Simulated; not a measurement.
## W(100) / 1 layer MgO / W(100): current against voltage

How does W(100) / 1 layer MgO / W(100) conduct as the bias rises, and where does the voltage fall?

Calculated with an electronic-structure code; plane-wave DFT, PBE+D3(BJ), PAW files; relaxation of a short slab with its lowest layers held; PAW set soft_1, in the first sound run; inputs show where later runs differ.

## 1. The structure

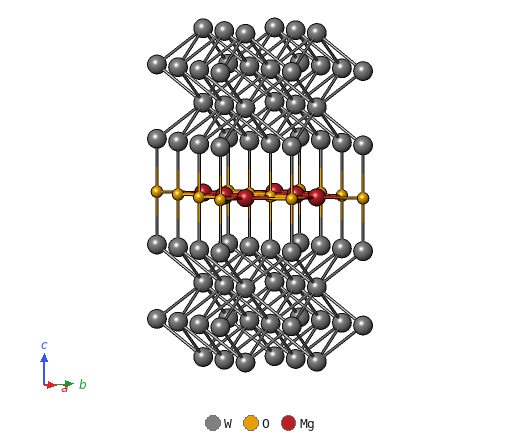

The starting structure, seen from the side, with the c axis up (tungsten grey, oxygen orange, magnesium red). 3×2×1 cells are drawn. Some periodic images of atoms are drawn too.

The cell holds 10 atoms: 8 W, 1 O and 1 Mg. Its edges and angles: a = 3.165 Å, b = 3.165 Å, c = 28.995 Å, α = 90.0°, β = 90.0°, γ = 90.0°. It derives from MgO and W. Vacuum lies along c.

## 2. Relaxation of a short slab

The distances at the junction aren't known in advance. A short slab of four layers a side finds them cheaply; its lowest layers are held. D3(BJ) dispersion is added in case the barrier binds weakly; it also acts between the metal's atoms, where it tends to overbind.

Contents of input.yaml:

```yaml
crystal:
  lattice:
    - [3.1648, 0.0, 0.0]
    - [0.0, 3.1648, 0.0]
    - [0.0, 0.0, 28.9951971979]
  atoms:
    - { symbol: W, position: [0.5, 0.5, 0.2069308223] }
    - { symbol: W, position: [0.0, 0.0, 0.2615053779] }
    - { symbol: W, position: [0.5, 0.5, 0.3160799334] }
    - { symbol: W, position: [0.0, 0.0, 0.370654489] }
    - { symbol: O, position: [0.0, 0.0, 0.4482672944] }
    - { symbol: Mg, position: [0.5, 0.5, 0.4482672944] }
    - { symbol: W, position: [0.0, 0.0, 0.5258800999] }
    - { symbol: W, position: [0.5, 0.5, 0.5804546554] }
    - { symbol: W, position: [0.0, 0.0, 0.6350292109] }
    - { symbol: W, position: [0.5, 0.5, 0.6896037665] }
kpoints:
  mp_grid: { grid: [8, 8, 1] }
hamiltonian:
  xc: pbe
  dispersion: d3bj
  pseudopotentials: { kind: paw, paw: { folder: soft_1 } }
scf:
  occupations: { method: fermi_dirac, width: 0.1 }
relax:
  f_tol: 0.03
  max_steps: 80
  constraints: [{ sites: [0, 1] }]
output:
  write_potential: true
  write_density: true
  volumetric_format: npy
```

The run is started by

```console
> dft run input.yaml --threads 8 --pin off --max-ram 15360MiB --backend cpu --events-out ev --progress --plain --runs-dir out
```

Numbers of over 12 decimals in the logs are rounded to 6 here.

Log:

```text
Warning: crystal.symmetry: narrowed to the stabiliser of the relax constraints — unitary ops 16 → 8; lowered at sites 0, 1, 8, 9 (the operations that carried what is held of a site onto what its image site leaves free; the constrained walk keeps no symmetry that its constraints do not admit)
Engine: dft, aarch64-unknown-linux-gnu
Pseudopotentials: kind: paw
Pseudopotential: W, paw, valence charge 14, recommended cutoff 420 eV (normal), soft_1/W.paw
Pseudopotential: O, paw, valence charge 6, recommended cutoff 420 eV (normal), soft_1/O.paw
Pseudopotential: Mg, paw, valence charge 10, recommended cutoff 420 eV (normal), soft_1/Mg.paw
Functional definition: PBE
  parameter kappa = 0.804
  parameter beta = 0.066725
  exchange = pbe_x(kappa = kappa, mu = beta*pi^2/3)
  correlation = pbe_c(beta = beta)
Crystal: 10 atoms, lattice volume = 290.415 Å³
Basis set: ecut = 420 eV, 5673 PW (Γ), exchange–correlation on 48×48×400 points (8 copies of the dense FFT grid, shifted against one another)
Bands: 77, of which v1, the nominal top of the filled ones, is band 64 counted from 1 (63 counted from 0)
Symmetry: 8 space group operations
k-points: 15 of 64
Non-local potential: W, projectors of the file, l = 0: 3, l = 1: 2, l = 2: 2, l = 3: 1
Non-local potential: O, projectors of the file, l = 0: 2, l = 1: 2, l = 2: 1
Non-local potential: Mg, projectors of the file, l = 0: 3, l = 1: 2, l = 2: 1
PAW form: soft (Blöchl's): semilocal exchange-correlation on the pseudo side does not see the compensation charge
PAW one-centre angular grid: W, 590 points (default); XC on 64 Gauss nodes
PAW one-centre angular grid: O, 110 points (default); XC on 64 Gauss nodes
PAW one-centre angular grid: Mg, 110 points (default); XC on 64 Gauss nodes
Initial density: superposition of atomic densities (neutral atoms: chi_scale 0, normalization atom)
Initial wavefunctions: pseudopotential atomic-orbital guess
Functional: x = pbe(κ = 0.804, μ = 0.219515), c = pbe(β = 0.066725)
SCF iter   1: F=—  HF=-85583.421648 eV  |F-HF|=—  |Δ(HF+E_count)|=         —  Δρ=6.35e-2  dr2=6.55e1  ethr=3.10e-3  ⟨swp⟩=8.4  Hψ=5053  notcnv=0
preconditioner: auto → LDOS  [metal: Δε(μ)=0.036 eV  Ē_g=5.262 eV  σ=0.100 eV  W_gap=0.09  n_scr=72 (ndim 8)  ℏωp=16.0 eV  f_vac=0.392  D(μ)=7.27/eV (n_scr^D=46)  β→1.0]
SCF iter   2: F=—  HF=-85580.613012 eV  |F-HF|=—  |Δ(HF+E_count)|=    2.81e0  Δρ=5.07e-2  dr2=9.29e1  ethr=3.10e-3  ⟨swp⟩=5.7  Hψ=3432  notcnv=0  defer=3
SCF iter   3: F=—  HF=-85577.153451 eV  |F-HF|=—  |Δ(HF+E_count)|=    3.46e0  Δρ=9.14e-3  dr2=1.52e0  ethr=3.10e-3  ⟨swp⟩=5.0  Hψ=2778  notcnv=0  defer=8
SCF iter   4: F=—  HF=-85577.052336 eV  |F-HF|=—  |Δ(HF+E_count)|=   1.01e-1  Δρ=2.99e-3  dr2=1.01e-1  ethr=1.18e-3  ⟨swp⟩=2.7  Hψ=1646  notcnv=0  defer=5
SCF iter   5: F=—  HF=-85577.044799 eV  |F-HF|=—  |Δ(HF+E_count)|=   7.54e-3  Δρ=1.13e-3  dr2=4.55e-2  ethr=7.91e-5  ⟨swp⟩=2.4  Hψ=1624  notcnv=0  defer=5
SCF iter   6: F=—  HF=-85577.044638 eV  |F-HF|=—  |Δ(HF+E_count)|=   1.61e-4  Δρ=3.87e-4  dr2=5.86e-3  ethr=3.55e-5  ⟨swp⟩=1.1  Hψ=1152  notcnv=0  defer=5
SCF iter   7: F=—  HF=-85577.044274 eV  |F-HF|=—  |Δ(HF+E_count)|=   3.64e-4  Δρ=8.43e-5  dr2=3.22e-5  ethr=4.58e-6  ⟨swp⟩=1.9  Hψ=1560  notcnv=0  defer=5
SCF iter   8: F=-85577.044288 eV  HF=-85577.044292 eV  |F-HF|=3.49e-6  |Δ(HF+E_count)|=   1.73e-5  Δρ=2.76e-5  dr2=6.89e-6  ethr=1.76e-8  ⟨swp⟩=14.2  Hψ=12331  notcnv=0
SCF 1 converged in 8 iterations: F = -85577.044288 eV  dr2 = 6.89e-6
  greatest PAW one-centre occupation: 1.000 electrons in one spin orbital (limit 2), on the Mg atom at site 5 (counted from 0), in its partial waves of l = 0
relax step   1: F+E_penalty+E_count = -85577.04428807 eV  Δ(F+E_penalty+E_count) = +0.000e0 eV  max|allowed force component| = 1.742e0 eV/Å  Δτ_max = 0.0000 Å  (8 SCF iters, dr2 threshold 2.25e-5 eV, accepted)
Initial density: handed on by an earlier stage of this run
Initial wavefunctions: those handed on with the density
SCF iter   1: F=—  HF=-85577.605105 eV  |F-HF|=—  |Δ(HF+E_count)|=         —  Δρ=1.68e-2  dr2=5.95e0  ethr=3.10e-3  ⟨swp⟩=6.0  Hψ=2975  notcnv=0
preconditioner: auto → LDOS  [metal: Δε(μ)=0.007 eV  Ē_g=5.426 eV  σ=0.100 eV  W_gap=0.02  n_scr=72 (ndim 8)  ℏωp=16.3 eV  f_vac=0.404  D(μ)=10.51/eV (n_scr^D=82)  β→1.0]
SCF iter   2: F=—  HF=-85577.468733 eV  |F-HF|=—  |Δ(HF+E_count)|=   1.36e-1  Δρ=6.21e-3  dr2=4.00e-1  ethr=3.10e-3  ⟨swp⟩=2.3  Hψ=1854  notcnv=0
SCF iter   3: F=—  HF=-85577.435616 eV  |F-HF|=—  |Δ(HF+E_count)|=   3.31e-2  Δρ=2.62e-3  dr2=6.88e-2  ethr=3.12e-4  ⟨swp⟩=2.3  Hψ=1996  notcnv=0  defer=1
SCF iter   4: F=—  HF=-85577.424457 eV  |F-HF|=—  |Δ(HF+E_count)|=   1.12e-2  Δρ=6.00e-4  dr2=2.47e-3  ethr=5.38e-5  ⟨swp⟩=2.9  Hψ=1960  notcnv=0
SCF iter   5: F=—  HF=-85577.424268 eV  |F-HF|=—  |Δ(HF+E_count)|=   1.89e-4  Δρ=2.86e-4  dr2=5.80e-4  ethr=1.93e-6  ⟨swp⟩=2.3  Hψ=1580  notcnv=0
SCF iter   6: F=—  HF=-85577.424261 eV  |F-HF|=—  |Δ(HF+E_count)|=   7.12e-6  Δρ=1.02e-4  dr2=9.09e-5  ethr=7.81e-8  ⟨swp⟩=12.5  Hψ=11775  notcnv=0
SCF iter   7: F=-85577.424257 eV  HF=-85577.424257 eV  |F-HF|=9.39e-8  |Δ(HF+E_count)|=   3.46e-6  Δρ=2.21e-5  dr2=1.84e-6  ethr=7.10e-8  ⟨swp⟩=13.3  Hψ=11656  notcnv=0
SCF 2 converged in 7 iterations: F = -85577.424257 eV  dr2 = 1.84e-6
relax step   2: F+E_penalty+E_count = -85577.42425723 eV  Δ(F+E_penalty+E_count) = -3.800e-1 eV  max|allowed force component| = 1.468e0 eV/Å  Δτ_max = 0.1947 Å  (7 SCF iters, dr2 threshold 1.00e-4 eV, accepted)
SCF iter   1: F=—  HF=-85577.792000 eV  |F-HF|=—  |Δ(HF+E_count)|=         —  Δρ=1.69e-2  dr2=1.08e1  ethr=3.10e-3  ⟨swp⟩=5.6  Hψ=2888  notcnv=0
preconditioner: auto → LDOS  [metal: Δε(μ)=0.031 eV  Ē_g=5.487 eV  σ=0.100 eV  W_gap=0.08  n_scr=72 (ndim 8)  ℏωp=16.3 eV  f_vac=0.409  D(μ)=9.77/eV (n_scr^D=74)  β→1.0]
SCF iter   2: F=—  HF=-85577.591140 eV  |F-HF|=—  |Δ(HF+E_count)|=   2.01e-1  Δρ=3.62e-3  dr2=1.20e-1  ethr=3.10e-3  ⟨swp⟩=2.0  Hψ=1426  notcnv=0
SCF iter   3: F=—  HF=-85577.589979 eV  |F-HF|=—  |Δ(HF+E_count)|=   1.16e-3  Δρ=1.89e-3  dr2=5.29e-2  ethr=9.41e-5  ⟨swp⟩=2.9  Hψ=2134  notcnv=0
SCF iter   4: F=—  HF=-85577.584295 eV  |F-HF|=—  |Δ(HF+E_count)|=   5.68e-3  Δρ=3.88e-4  dr2=1.52e-3  ethr=4.14e-5  ⟨swp⟩=2.1  Hψ=1491  notcnv=0
SCF iter   5: F=—  HF=-85577.584201 eV  |F-HF|=—  |Δ(HF+E_count)|=   9.42e-5  Δρ=1.33e-4  dr2=2.27e-4  ethr=1.19e-6  ⟨swp⟩=2.1  Hψ=1575  notcnv=0
SCF iter   6: F=-85577.584175 eV  HF=-85577.584193 eV  |F-HF|=1.81e-5  |Δ(HF+E_count)|=   7.59e-6  Δρ=4.56e-5  dr2=2.52e-5  ethr=7.81e-8  ⟨swp⟩=12.1  Hψ=11500  notcnv=0
SCF 3 converged in 6 iterations: F = -85577.584175 eV  dr2 = 2.52e-5
relax step   3: F+E_penalty+E_count = -85577.58417523 eV  Δ(F+E_penalty+E_count) = -1.599e-1 eV  max|allowed force component| = 7.137e-1 eV/Å  Δτ_max = 0.1943 Å  (6 SCF iters, dr2 threshold 1.00e-4 eV, accepted)
[...]
relax step   4: F+E_penalty+E_count = -85577.72175437 eV  Δ(F+E_penalty+E_count) = -1.376e-1 eV  max|allowed force component| = 3.095e-1 eV/Å  Δτ_max = 0.1947 Å  (6 SCF iters, dr2 threshold 1.00e-4 eV, accepted)
[...]
relax step   5: F+E_penalty+E_count = -85577.78282380 eV  Δ(F+E_penalty+E_count) = -6.107e-2 eV  max|allowed force component| = 1.536e-1 eV/Å  Δτ_max = 0.1941 Å  (7 SCF iters, dr2 threshold 1.80e-5 eV, accepted)
[...]
relax step   6: F+E_penalty+E_count = -85577.79031499 eV  Δ(F+E_penalty+E_count) = -7.491e-3 eV  max|allowed force component| = 4.260e-2 eV/Å  Δτ_max = 0.0655 Å  (6 SCF iters, dr2 threshold 4.44e-6 eV, accepted)
SCF iter   1: F=—  HF=-85577.790782 eV  |F-HF|=—  |Δ(HF+E_count)|=         —  Δρ=4.27e-4  dr2=3.54e-3  ethr=4.28e-5  ⟨swp⟩=1.7  Hψ=1558  notcnv=0  defer=1
preconditioner: auto → LDOS  [metal: Δε(μ)=0.007 eV  Ē_g=5.658 eV  σ=0.100 eV  W_gap=0.02  n_scr=72 (ndim 8)  ℏωp=16.3 eV  f_vac=0.421  D(μ)=9.77/eV (n_scr^D=74)  β→1.0]
SCF iter   2: F=—  HF=-85577.790672 eV  |F-HF|=—  |Δ(HF+E_count)|=   1.10e-4  Δρ=1.32e-4  dr2=1.93e-4  ethr=2.76e-6  ⟨swp⟩=1.4  Hψ=1341  notcnv=0  defer=1
SCF iter   3: F=—  HF=-85577.790656 eV  |F-HF|=—  |Δ(HF+E_count)|=   1.60e-5  Δρ=5.62e-5  dr2=4.40e-5  ethr=1.51e-7  ⟨swp⟩=2.5  Hψ=1868  notcnv=0  defer=1
SCF iter   4: F=—  HF=-85577.790463 eV  |F-HF|=—  |Δ(HF+E_count)|=   1.93e-4  Δρ=1.48e-5  dr2=1.86e-6  ethr=3.44e-8  ⟨swp⟩=2.1  Hψ=1608  notcnv=0  defer=1
SCF iter   5: F=—  HF=-85577.790463 eV  |F-HF|=—  |Δ(HF+E_count)|=   1.34e-8  Δρ=4.85e-6  dr2=2.84e-7  ethr=1.45e-9  ⟨swp⟩=2.1  Hψ=1808  notcnv=0  defer=1
SCF iter   6: F=-85577.790463 eV  HF=-85577.790463 eV  |F-HF|=5.37e-9  |Δ(HF+E_count)|=   3.84e-8  Δρ=1.57e-6  dr2=1.90e-8  ethr=7.81e-11  ⟨swp⟩=11.0  Hψ=8765  notcnv=0
SCF 7 converged in 6 iterations: F = -85577.790463 eV  dr2 = 1.90e-8
relax step   7: F+E_penalty+E_count = -85577.79046328 eV  Δ(F+E_penalty+E_count) = -1.483e-4 eV  max|allowed force component| = 2.077e-2 eV/Å  Δτ_max = 0.0044 Å  (6 SCF iters, accepted)
NSCF: frozen V_eff on 15 k-points
the band table was solved once a step of the walk had ended and its energy, with any forces and stress, was formed, with the checks that follow a solve (5126 applications of the Hamiltonian). They found nothing against the state; the energy, forces and stress were not computed again (output.eigenvalues in the input reference)
WARN: The output density's exchange-correlation potential varies sharply where the density is thin. Do not read a vacuum level from v_tot or v_xc, or from such a field of the output density. On a cell that repeats whose density bears no net charge and no dipole along the vacuum's axis use v_es (v_loc + v_h of the components); under efield.dipole_correction with no amplitude use v_es + v_field, which holds any externa [...]
SCF converged after 6 iterations
Free energy (F): -85577.790463 eV
Harris-Foulkes:  -85577.790463 eV  (|F-HF|=5.37e-9)
Internal energy: -85577.475947 eV  (E = F + TS)
E sigma→0 (E₀):  -85577.633205 eV
Entropy (-TS):   -0.314516 eV (-31.452 meV/atom)
Fermi energy:    8.539295 eV
--- Per-component energies (eV) ---
  E_band       = -2536.436811
  E_kinetic    = 3613.590886
  E_local      = -169111.408307  (includes V_loc(G=0)·N_el)
  E_nonlocal   = 47.900618
  E_hartree    = 83135.447902
  E_xc         = -2234.688586
  E_vxc        = -1969.607310  (∫ρ·V_xc dr)
  E_paw        = -69087.311406  (= ΣΔE_a)
  E_vpaw       = -1387.801533  (= ΣTr[D̂ρ^β])
  E_aug_tail   = 0.001780  (compensation charges beyond the density's cutoff)
  E_ewald      = 68063.814222
  E_disp       = -4.823056  (pairwise vdW)
  E_smearing   = -0.314516  (= −TS)
  E_closure    = 0.000000  (closes the sum)
  Σ components = -85577.790463   (vs F -85577.790463, Δ=0.00e0)
--- Forces (eV/Å), atoms counted from 1 ---
  atom   1  W     -0.00000000     0.00000000     1.92518967
  atom   2  W      0.00000000     0.00000000    -1.93229789
  atom   3  W     -0.00000000     0.00000000    -0.00358336
  atom   4  W     -0.00000000     0.00000000     0.02076772
  atom   5  O      0.00000000     0.00000000    -0.00733426
  atom   6  Mg     0.00000000     0.00000000    -0.00957111
  atom   7  W     -0.00000000     0.00000000     0.00149948
  atom   8  W      0.00000000     0.00000000    -0.00105286
  atom   9  W     -0.00000000     0.00000000     0.00409708
  atom  10  W      0.00000000     0.00000000     0.00218756
  max |Σ_I F_I| component: 9.80e-5 eV/Å
--- Band table (eV; the first three rows and the last of 15) ---
  k-point 0: bands = [... 60 lower, 8.2524, 8.2524, 8.2639, 8.3002, 8.4771, 8.4771, 8.7050, 9.1346, ... 9 higher]
  k-point 1: bands = [... 60 lower, 8.1822, 8.3623, 8.5036, 8.5396, 8.5456, 8.6937, 8.8890, 8.9081, ... 9 higher]
  k-point 2: bands = [... 60 lower, 7.8478, 8.0458, 8.2872, 8.2940, 8.4922, 8.5388, 9.2856, 9.3856, ... 9 higher]
  k-point 14: bands = [... 60 lower, 9.3902, 9.3902, 10.2778, 10.2778, 10.4989, 10.5502, 10.8675, 10.8675, ... 9 higher]
--- Relaxed structure (7 steps of the walk, 7 accepted, 0 SCFs on fresh bases) ---
  F+E_penalty+E_count = -85577.79046328 eV   max|allowed force component| = 2.077e-2 eV/Å
  atoms:
    - { symbol: W, position: [0.5, 0.5, 0.206931] }
    - { symbol: W, position: [0.0, 0.0, 0.26150537791] }
    - { symbol: W, position: [0.5, 0.5, 0.318439] }
    - { symbol: W, position: [0, 0.0, 0.367415] }
    - { symbol: O, position: [0, 0.0, 0.439079] }
    - { symbol: Mg, position: [0.5, 0.5, 0.438964] }
    - { symbol: W, position: [0, 0.0, 0.510632] }
    - { symbol: W, position: [0.5, 0.5, 0.558215] }
    - { symbol: W, position: [0, 0.0, 0.617724] }
    - { symbol: W, position: [0.5, 0.5, 0.664573] }
```

Wall time 42 s (8 threads of Arm Neoverse V1, shared host); peak memory 1.3 GiB; 5.3 min of CPU time.

Step by step:

| step | energy less that of the first step (eV) | largest force component (eV/Å) |
| --- | --- | --- |
| 1 | 0.0000 | 1.7419 |
| 2 | -0.3800 | 1.4683 |
| 3 | -0.5399 | 0.7137 |
| 4 | -0.6775 | 0.3095 |
| 5 | -0.7385 | 0.1536 |
| 6 | -0.7460 | 0.0426 |
| 7 | -0.7462 | 0.0208 |

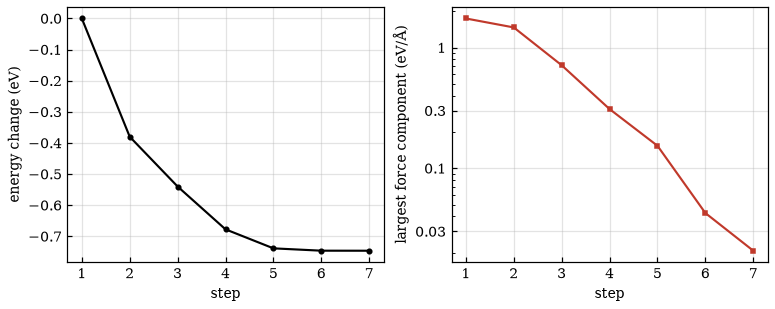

Energy and largest force along the relaxation.

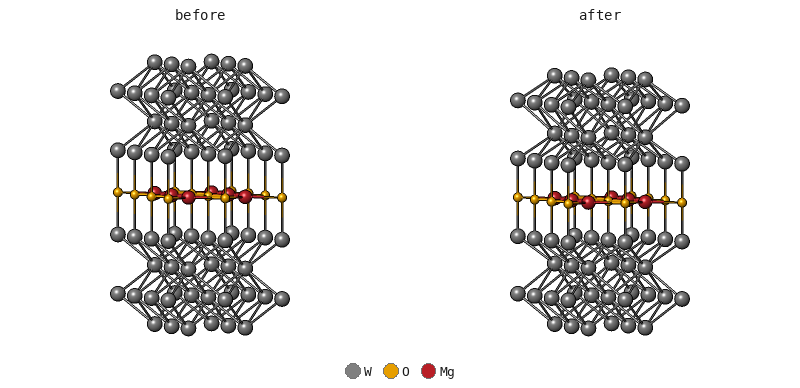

The structure before and after the relaxation, drawn at the same scale.

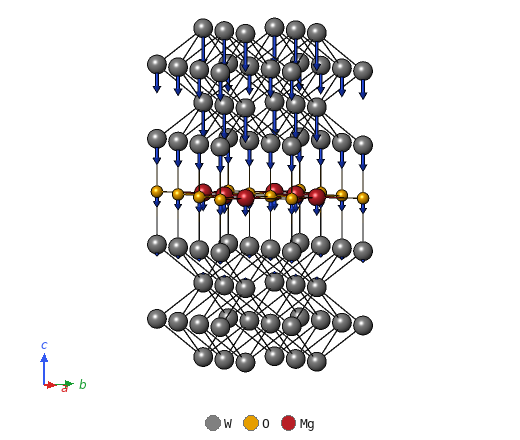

Displacements in the relaxation, exaggerated; the longest in the cell stands for 0.73 Å. 3×2×1 cells are drawn. Some periodic images of atoms are drawn too.

The atoms that moved most (Å):

| atom | dx | dy | dz | length |
| --- | --- | --- | --- | --- |
| W10 | 0.000 | 0.000 | -0.726 | 0.726 |
| W8 | 0.000 | 0.000 | -0.645 | 0.645 |
| W9 | 0.000 | 0.000 | -0.502 | 0.502 |
| W7 | 0.000 | 0.000 | -0.442 | 0.442 |
| Mg6 | 0.000 | 0.000 | -0.270 | 0.270 |
| O5 | 0.000 | 0.000 | -0.266 | 0.266 |
| W4 | 0.000 | 0.000 | -0.094 | 0.094 |
| W3 | 0.000 | 0.000 | 0.068 | 0.068 |

Numbers from this step:

```yaml
free_energy: -85577.7905 eV
energy_at_zero_smearing: -85577.6332 eV
fermi_energy: 8.539 eV
```

The largest force component on a free atom ends at 0.021 eV/Å, under the tolerance of 0.03, after 7 steps.

(Continued in part 2 of 2.)

[Logs are printed without paths, hosts, clocks, repeated set-up lines and the standing remarks that a program may print on its own settings, such as how far it seeks lower states.]

[Hosts, paths, dates, database ids (printed as entryN), source tags and the programs' standing remarks are cut or masked in the printed files.]
